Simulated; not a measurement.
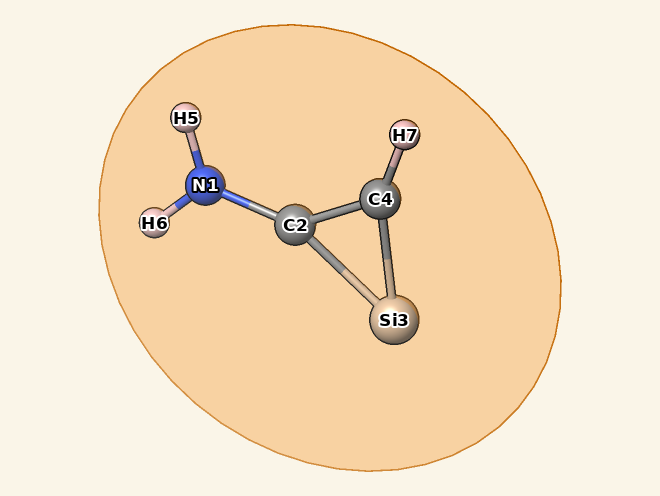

A disc through the centre of mass is drawn in. Distant atoms are faded towards the background colour. The computed structure is the end point of a PBE0-D4/def2-TZVP optimisation. No frequency run is at hand to confirm it as a minimum.

Is the plane of the disc a mirror plane of the structure?

Answer. Yes. The reflection leaves N1, C2, Si3, C4, H5, H6, H7 in place. The point group is Cs.

The PBE0-D4/def2-TZVP run behind this (7 atoms in its input) took 21 s on 2 threads of Arm Neoverse V2. The host was shared, and the program was a development build.
